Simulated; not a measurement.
## Wannier-function calculation, with input and output: K$_{2}$IBr

K$_{2}$IBr (R-3m, 4 atoms in the cell), computed with maximally localised Wannier functions of r2SCAN bands, plane waves, PAW, no spin polarisation.

The structure was built on a prototype by a generator; it need not be a known phase. The geometry comes from this level: r2SCAN. It belongs to a series of runs on one base structure; here: cation s and anion p, disentangled.

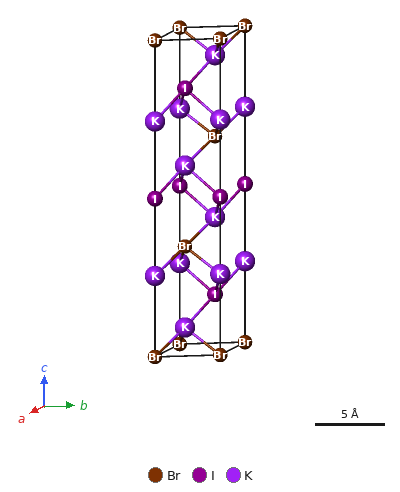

Fig. 1: The input geometry (ball-and-stick view of the cell 3 times as large as that of the calculation, set on its symmetry axes, seen slightly off an axis).

### Results in brief

- outcome: converged
- space group (tolerance 0.01 Å): R-3m (166)
- electrons treated: 42
- free energy: −13413.2084 eV
- total spread of the Wannier functions: 18.221 Å²
- Fermi energy: 1.659 eV
- gap on the k-point mesh: 4.44 eV
- hardware: 4 threads of Arm Neoverse N1, 60 GiB of memory available, shared host
- wall time: 61 s (CPU time 3.9 min)
- peak memory: 1 GiB

Spin-orbit coupling is left out, which matters for I.

### Input
```yaml
crystal:
  lattice:
    - [2.4182725708, 1.3961903197, 7.9198857774]
    - [-2.4182725708, 1.3961903197, 7.9198857774]
    - [0.0, -2.7923806394, 7.9198857774]
  atoms:
    - { symbol: Br, position: [1.0, 0.0, 0.0] }
    - { symbol: I, position: [0.5, 0.5, 0.5] }
    - { symbol: K, position: [0.2558971245, 0.2558971245, 0.2558971245] }
    - { symbol: K, position: [0.7441028755, 0.7441028755, 0.7441028755] }
kpoints:
  mp_grid: { grid: [6, 6, 6] }
  band_path:
    path:
      - [[0.0, 0.0, 0.0], [0.5, 0.5, 0.5], [0.8126147455487, 0.1873852544513, 0.5]]
      - [[0.5, -0.1873852544513, 0.1873852544513], [0.5, 1.191121578611e-16, 7.765890544004e-17], [0.0, 0.0, 0.0], [0.3436926272257, -0.3436926272257, -7.543906718548e-18]]
      - [[0.6563073727743, 1.277641246499e-16, 0.3436926272257], [0.5, 8.475414200978e-18, 0.5], [0.0, 0.0, 0.0]]
    npoints: 10
hamiltonian:
  xc: r2scan
scf:
  occupations: { method: fixed }
  n_extra_bands: 8
output:
  forces: false
  stress: false
  eigenvalues: true
  wannier:
    kmesh: [4, 4, 4]
    projections:
      - { species: K, l: s, shell: 4 }
      - { species: Br, l: p, shell: 4 }
      - { species: I, l: p, shell: 5 }
    minimise: true
    write_hr: true
    conv_tol: 1.0e-08
    max_iter: 3000
    disentanglement: { window: [-8.34, 18.1], frozen_window: [-5.34, 6.9] }
  write_density: true
  write_potential: true
  elf: true
  volumetric_format: npy
```

### File wannier.win
```
! dft wannier90 interface
! projections by site (counted from 0) and shell: 2 4S, 3 4S, 0 4P, 1 5P
! states of the run's bands (counted from 1): 1-49
num_bands = 49
num_wann  = 8
num_iter  = 2000
conv_tol = 1e-8
conv_window = 5
dis_win_min = -8.34
dis_win_max = 18.1
dis_froz_min = -5.34
dis_froz_max = 6.9
dis_num_iter = 10000
guiding_centres = true
ws_search_size = 3 2 2
write_hr = true

begin unit_cell_cart
Ang
        2.418272570778117       1.3961903197126344             7.9198857774
       -2.418272570778117       1.3961903197126344             7.9198857774
                      0.0       -2.792380639425268             7.9198857774
end unit_cell_cart

begin atoms_frac
Br                       1.0                      0.0                      0.0
I                        0.5                      0.5                      0.5
K               0.2558971245             0.2558971245             0.2558971245
K               0.7441028755             0.7441028755             0.7441028755
end atoms_frac

mp_grid = 4 4 4
```

Launch command:
```bash
dft run input.yaml --threads 4 --pin off --max-ram 3686MiB --backend cpu --events-out ev --progress --plain --runs-dir out
```

### What the program printed
```
basis.fft_grid_basis auto: the FFT boxes are laid along the combinations [[1, -1, 0], [0, 1, 0], [0, -1, 1]] of the cell's own vectors, 4.837, 8.398 and 4.837 Å long. The dense box has 36×64×36 points. Along the cell's own vectors, as sized, it would have 64×64×64, 3.16 times as many. Of the 12 symmetry operations that the crystal satisfies within crystal.symmetry.tolerance (time reversal apart; of a slab, those that keep its plane) the dense box along the cell's own vectors carries 12, and the one as laid loses 8 of those. basis.fft_grid_basis: typed keeps the cell's own vectors: state it where this run's energies or levels are differenced outside the engine with another run's, or held beside a run that keeps those vectors. Those combinations have planes normal to reciprocal vector 3, as the cell's own vectors have. Each planar average written beside output.write_density, output.write_potential has a row for each plane of the box: 36. The volumetric files lie along those combinations, not along the cell's own vectors: a cube or XSF file states them, and fields.json those of NumPy files.
scf.n_extra_bands = 8 over 21 filled bands (N_el = 42.0): the run solves 29 bands
Engine: dft, aarch64-unknown-linux-gnu
Pseudopotentials: kind: paw
Pseudopotential: Br, paw, valence charge 7, recommended cutoff 500 eV (meta_gga), Br.paw
Pseudopotential: I, paw, valence charge 17, recommended cutoff 500 eV (meta_gga), I.paw
Pseudopotential: K, paw, valence charge 9, recommended cutoff 500 eV (meta_gga), K.paw
Functional definition: r2SCAN
  parameter k0 = 0.174
  parameter k1 = 0.065
  parameter a1 = 4.9479
  exchange = r2scan_x(k0 = k0, k1 = k1, a1 = a1)
  correlation = r2scan_c
Crystal: 4 atoms, lattice volume = 160.443 Å³
Basis set: ecut = 500 eV, 4121 PW (Γ), FFT grids on a1−a2, a2, −a2+a3, exchange–correlation on 144×256×144 points (64 copies of the dense FFT grid, shifted against one another)
Bands: 29, of which v1, the nominal top of the filled ones, is band 21 counted from 1 (20 counted from 0)
Symmetry: 12 space group operations
Space group: R-3m (ITA 166), of the structure as read, at distance tolerance 5.4e-5 Å
k-points: 32 of 216
Non-local potential: Br, projectors of the file, l = 0: 2, l = 1: 2, l = 2: 2
Non-local potential: I, projectors of the file, l = 0: 2, l = 1: 2, l = 2: 2, l = 3: 2
Non-local potential: K, projectors of the file, l = 0: 3, l = 1: 2, l = 2: 2
PAW form: soft (Blöchl's): semilocal exchange-correlation on the pseudo side does not see the compensation charge
PAW frozen core: Br, regenerated for the run's functional (the file was generated under x = pbe(κ = 0.804, μ = 0.2195149727645171), c = pbe(β = 0.06672455060314922))
PAW frozen core: I, regenerated for the run's functional (the file was generated under x = pbe(κ = 0.804, μ = 0.2195149727645171), c = pbe(β = 0.06672455060314922))
PAW frozen core: K, regenerated for the run's functional (the file was generated under x = pbe(κ = 0.804, μ = 0.2195149727645171), c = pbe(β = 0.06672455060314922))
PAW one-centre angular grid: Br, 302 points (default); XC on 160 Gauss nodes
PAW one-centre angular grid: I, 590 points (default); XC on 160 Gauss nodes
PAW one-centre angular grid: K, 302 points (default); XC on 160 Gauss nodes
Initial density: superposition of atomic densities (neutral atoms: chi_scale 0, normalization atom), corrected by the library's trained network
Initial wavefunctions: pseudopotential atomic-orbital guess
Functional: x = r2scan, c = r2scan; τ floored in thin density (d = 2e-4 eV/Å³)
SCF iter   1: F=—  HF=-13413.184562 eV  |F-HF|=—  |Δ(HF+E_count)|=         —  Δρ=2.45e-3  dr2=6.21e-3  dr2_τ=2.79e-3  ethr=1.77e-3  ⟨swp⟩=5.4  Hψ=3912  notcnv=0  defer=181
preconditioner: auto → Resta (q_TF=auto, 2.182 Å⁻¹)  ε∞=2.1  [insulator: Δε(μ)=4.482 eV  Ē_g=15.079 eV  n_scr=28 (ndim 8)  ℏωp=15.5 eV  f_vac=0.103  ε∞_Penn≈2.1]
SCF iter   2: F=—  HF=-13413.208210 eV  |F-HF|=—  |Δ(HF+E_count)|=   2.36e-2  Δρ=1.15e-3  dr2=1.32e-3  dr2_τ=6.08e-5  ethr=1.48e-5  ⟨swp⟩=3.9  Hψ=1831  notcnv=0  defer=192
SCF iter   3: F=—  HF=-13413.208298 eV  |F-HF|=—  |Δ(HF+E_count)|=   8.79e-5  Δρ=1.86e-4  dr2=5.11e-5  dr2_τ=2.94e-6  ethr=3.14e-6  ⟨swp⟩=2.1  Hψ=1568  notcnv=0  defer=192
SCF iter   4: F=—  HF=-13413.208398 eV  |F-HF|=—  |Δ(HF+E_count)|=   1.00e-4  Δρ=8.93e-5  dr2=1.76e-5  dr2_τ=7.36e-7  ethr=1.22e-7  ⟨swp⟩=2.1  Hψ=1570  notcnv=0  defer=192
SCF iter   5: F=—  HF=-13413.208393 eV  |F-HF|=—  |Δ(HF+E_count)|=   5.31e-6  Δρ=2.34e-5  dr2=1.18e-6  dr2_τ=5.55e-8  ethr=4.19e-8  ⟨swp⟩=2.0  Hψ=1502  notcnv=0  defer=192
SCF iter   6: F=-13413.208393 eV  HF=-13413.208394 eV  |F-HF|=1.94e-8  |Δ(HF+E_count)|=   3.53e-7  Δρ=6.41e-6  dr2=7.48e-8  dr2_τ=2.95e-9  ethr=2.38e-10  ⟨swp⟩=13.0  Hψ=6774  notcnv=0
SCF 1 converged in 6 iterations: F = -13413.208393 eV  dr2 = 7.48e-8
  greatest PAW one-centre occupation: 0.999 electrons in one spin orbital (limit 2), on the I atom at site 1 (counted from 0), in its partial waves of l = 2
NSCF: frozen V_eff on 73 k-points
NSCF: frozen V_eff on 16 k-points
the Wannier pass solved 16 of the 64 points of its mesh, and has the states at the others by symmetry: states obtained by the crystal's operations at points that were solved too leave a residual of 1.51e-13 eV (read by the count's bands and the next), within 8.33e-6 eV
NSCF: frozen V_eff on 16 k-points
the Wannier pass solved 16 of the 64 points of its mesh, and has the states at the others by symmetry: states obtained by the crystal's operations at points that were solved too leave a residual of 2.82e-13 eV (read by the count's bands and the next), within 8.33e-6 eV
NSCF: frozen V_eff on 16 k-points
the Wannier pass solved 16 of the 64 points of its mesh, and has the states at the others by symmetry: states obtained by the crystal's operations at points that were solved too leave a residual of 8.59e-13 eV (read by the count's bands and the next), within 8.33e-6 eV
NSCF: frozen V_eff on 16 k-points
the Wannier pass solved 16 of the 64 points of its mesh, and has the states at the others by symmetry: states obtained by the crystal's operations at points that were solved too leave a residual of 5.03e-13 eV (read by the count's bands and the next), within 8.33e-6 eV
SCF converged after 6 iterations
Free energy (F): -13413.208393 eV
Harris-Foulkes:  -13413.208394 eV  (|F-HF|=1.94e-8)
Internal energy: -13413.208393 eV  (E = F + TS)
E sigma→0 (E₀):  -13413.208393 eV
Fermi energy:    1.659161 eV
--- Per-component energies (eV) ---
  E_band       = -690.187743
  E_kinetic    = 831.467477
  E_local      = -3815.245087  (includes V_loc(G=0)·N_el)
  E_nonlocal   = 4.987596
  E_hartree    = 1685.341074
  E_xc         = -640.705520
  E_vxc        = -628.648246  (∫ρ·V_xc dr)
  E_paw        = -8685.507781  (= ΣΔE_a)
  E_vpaw       = -490.083403  (= ΣTr[D̂ρ^β])
  E_aug_tail   = -0.000038  (compensation charges beyond the density's cutoff)
  E_vtau       = 36.670025  (kinetic-family band-sum trace: ∫τ·v_τ [+ j·A + Jᵃ·Aᵃ] dr)
  E_ewald      = -2793.068604
  E_core_change = -0.477511  (= ΣΔE_core)
  E_smearing   = -0.000000  (= −TS)
  E_closure    = -0.000000  (closes the sum)
  Σ components = -13413.208393   (vs F -13413.208393, Δ=0.00e0)
--- Band table (eV; the first three rows and the last of 32) ---
  k-point 0: bands = ["-41.9098", "-41.9098", "-41.9094", "-41.8994", "-41.8994", "-27.9141", "-27.9103", "-11.7858", "-10.6282", "-10.6278", "-10.6278", "-10.6245", "-10.6236", "-10.6236", "-8.9766", "0.0444", "0.6930", "0.6930", "1.3474", "1.6592", "1.6592", "6.0987", "7.8831", "8.9566", "8.9566", "9.0258", "9.8484", "9.8484", "9.8572"]
  k-point 1: bands = ["-41.9098", "-41.9098", "-41.9094", "-41.8994", "-41.8994", "-27.9133", "-27.9100", "-11.7795", "-10.7098", "-10.6437", "-10.6319", "-10.6257", "-10.6255", "-10.5363", "-8.9590", "0.1660", "0.5515", "0.6730", "1.2615", "1.3342", "1.5880", "6.6546", "8.2404", "8.6250", "9.3374", "9.3843", "9.4702", "10.0343", "10.0776"]
  k-point 2: bands = ["-41.9098", "-41.9098", "-41.9094", "-41.8994", "-41.8993", "-27.9115", "-27.9096", "-11.7700", "-10.7231", "-10.6714", "-10.6396", "-10.6323", "-10.6307", "-10.5135", "-8.9160", "0.2562", "0.4235", "0.6325", "0.8119", "1.1500", "1.4566", "7.6793", "8.1150", "8.4307", "9.5138", "9.6234", "10.2986", "10.4906", "10.6718"]
  k-point 31: bands = ["-41.9098", "-41.9098", "-41.9094", "-41.8994", "-41.8994", "-27.9132", "-27.9111", "-11.7836", "-10.7209", "-10.6275", "-10.6275", "-10.6239", "-10.6239", "-10.5281", "-8.9841", "0.4007", "0.7151", "0.7151", "0.8281", "1.6239", "1.6239", "7.1339", "7.4879", "8.5092", "9.2589", "9.6265", "9.6265", "9.6422", "9.6422"]
Wannier search: line search 1 of at most 3000: gauge-dependent spread (as the search counts it) 34.3178775 Å², largest recent change 2.7e0 Å² and fall left 4.2e0 Å² against conv_tol 1.0e-8 Å², 0 stops escaped
```

### File rho_z.tsv
```
# z_ang	rho[e/angstrom^3]
# format = dft-planar-average/11
# lattice	2.418272571	1.396190320	7.919885777
# lattice	-2.418272571	1.396190320	7.919885777
# lattice	0.000000000	-2.792380639	7.919885777
# sites	4
# site	35	2.418272571	1.396190320	7.919885777
# site	53	0.000000000	0.000000000	11.879828666
# site	19	0.000000000	0.000000000	6.080027990
# site	19	0.000000000	0.000000000	17.679629342
0.000000	1.403674e-1
0.233270	1.438130e-1
0.466541	1.540425e-1
0.699811	1.704630e-1
0.933082	1.912040e-1
1.166352	2.132116e-1
1.399623	2.330467e-1
1.632893	2.481481e-1
1.866164	2.579535e-1
2.099434	2.633087e-1
2.332705	2.650474e-1
2.565975	2.625031e-1
2.799246	2.584306e-1
3.032516	2.651570e-1
3.265786	2.948770e-1
3.499057	3.454404e-1
3.732327	4.013327e-1
3.965598	4.439359e-1
4.198868	4.597256e-1
4.432139	4.439359e-1
4.665409	4.013327e-1
4.898680	3.454404e-1
5.131950	2.948770e-1
5.365221	2.651570e-1
5.598491	2.584306e-1
5.831762	2.625031e-1
6.065032	2.650474e-1
6.298302	2.633087e-1
6.531573	2.579535e-1
6.764843	2.481481e-1
6.998114	2.330467e-1
7.231384	2.132116e-1
7.464655	1.912040e-1
7.697925	1.704630e-1
7.931196	1.540425e-1
8.164466	1.438130e-1
```

### File v_z.tsv
```
# z_ang	v_es[eV]	v_tot[eV]
# format = dft-planar-average/11
# xc	r2scan
# density_cutoff_ev	2000
# datasets	Br=:simpson_from_first_knot:soft:shift=0	I=:simpson_from_first_knot:soft:shift=0	K=:simpson_from_first_knot:soft:shift=0
# lattice	2.418272571	1.396190320	7.919885777
# lattice	-2.418272571	1.396190320	7.919885777
# lattice	0.000000000	-2.792380639	7.919885777
# sites	4
# site	35	2.418272571	1.396190320	7.919885777
# site	53	0.000000000	0.000000000	11.879828666
# site	19	0.000000000	0.000000000	6.080027990
# site	19	0.000000000	0.000000000	17.679629342
0.000000	2.164501e0	-5.127843e0
0.233270	2.199362e0	-5.109097e0
0.466541	2.291018e0	-5.085648e0
0.699811	2.430337e0	-5.049003e0
0.933082	2.627293e0	-4.963715e0
1.166352	2.877424e0	-4.864608e0
1.399623	3.127218e0	-4.775552e0
1.632893	3.284225e0	-4.740019e0
1.866164	3.276670e0	-4.828227e0
2.099434	3.112718e0	-5.032222e0
2.332705	2.889100e0	-5.265453e0
2.565975	2.707547e0	-5.419646e0
2.799246	2.645559e0	-5.412025e0
3.032516	2.751138e0	-5.194218e0
3.265786	3.014916e0	-4.786388e0
3.499057	3.375430e0	-4.268647e0
3.732327	3.734976e0	-3.739262e0
3.965598	3.994155e0	-3.381577e0
4.198868	4.087276e0	-3.277085e0
4.432139	3.994155e0	-3.381577e0
4.665409	3.734976e0	-3.739262e0
4.898680	3.375430e0	-4.268647e0
5.131950	3.014916e0	-4.786388e0
5.365221	2.751138e0	-5.194218e0
5.598491	2.645559e0	-5.412025e0
5.831762	2.707547e0	-5.419646e0
6.065032	2.889100e0	-5.265453e0
6.298302	3.112718e0	-5.032222e0
6.531573	3.276670e0	-4.828227e0
6.764843	3.284225e0	-4.740019e0
6.998114	3.127218e0	-4.775552e0
7.231384	2.877424e0	-4.864608e0
7.464655	2.627293e0	-4.963715e0
7.697925	2.430337e0	-5.049003e0
7.931196	2.291018e0	-5.085648e0
8.164466	2.199362e0	-5.109097e0
```

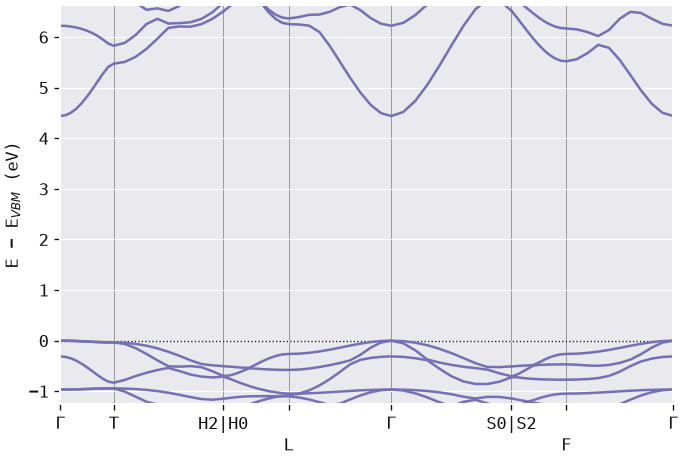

Fig. 2: Band structure along Γ–T–H2|H0–L–Γ–S0|S2–F–Γ, with energies from the valence-band top. There is a gap of 4.44 eV on this path, direct, at Γ.

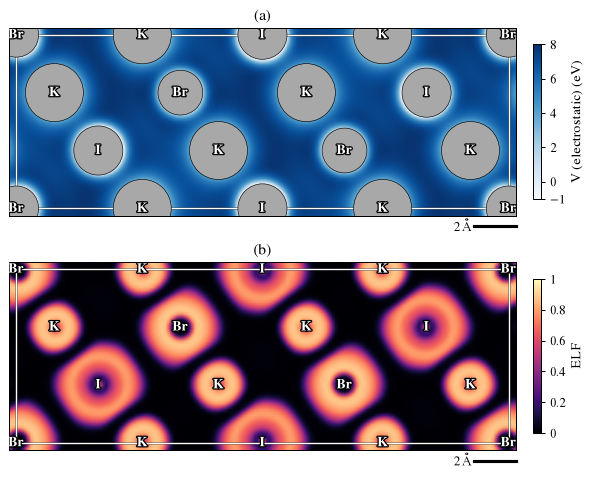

Fig. 3: (a) electrostatic potential (local pseudopotential plus Hartree) felt by an electron; (b) ELF on the (110) plane of the conventional cell. Grey discs, where drawn, cover atomic cores. Atoms in the plane: Br, I and K. The strong features right at K lie inside the PAW spheres (semicore, d or f shells) and say nothing about bonding. Outside the cores the potential energy rises away from the atoms and is highest about 2.2 Å from the nearest atoms; outside the discs it spans about 9 eV, and its zero is arbitrary. In a PAW calculation such maps are meaningful between the atoms, not at the nuclei.

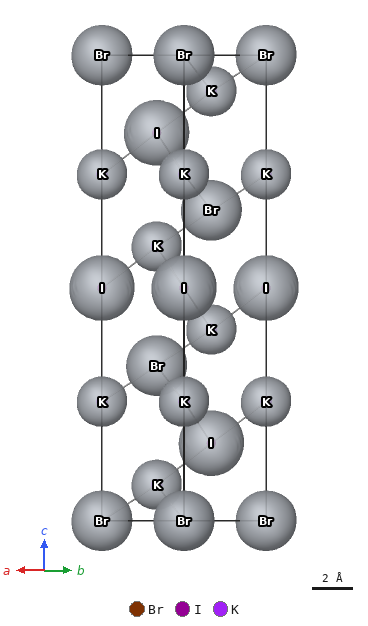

Fig. 4: Isosurface of the valence charge density (pseudo) at 0.1 e/Å³ (grey), seen along [110]. Sticks mark near contacts. The outline is the cell set on symmetry axes. At this value the density breaks into separate islands; it holds about 90 % of the electrons treated as valence (semicore included). It is pinched off along the K–Br (3.34 Å) and K–I (3.51 Å) contacts. On the grid the lowest density along these lines, outside the cores, is 0.07 e/Å³ (K–Br, 3.34 Å) and 0.07 e/Å³ (K–I, 3.51 Å).
